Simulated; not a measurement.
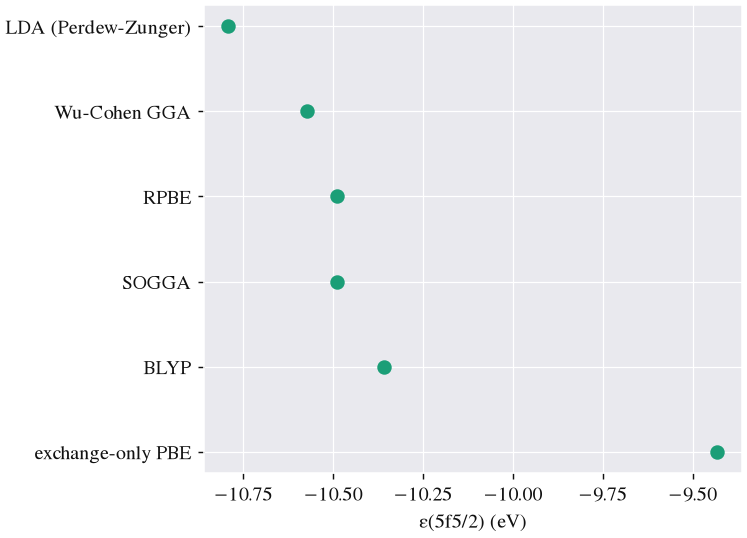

The berkelium ion Bk⁺; electrons: [Rn] 5f9 7s1 (5f5/2: 6, 5f7/2: 3). All runs are Dirac and spherical, computed with the in-house radial solver. The plot shows the eigenvalue (eV) of the 5f5/2 orbital by 6 methods.

Rank the methods.

The deepest is LDA (Perdew-Zunger) (−10.8) and the shallowest exchange-only PBE (−9.43), a spread of 1.36 eV. In order (eV): LDA (Perdew-Zunger) (−10.8), Wu-Cohen GGA (−10.6), RPBE (−10.5), SOGGA (−10.5), BLYP (−10.4), exchange-only PBE (−9.43).

Cost: 6 timed runs behind this took 0.21 to 0.23 s of wall time each (median 0.23 s), on one thread (processor not recorded).
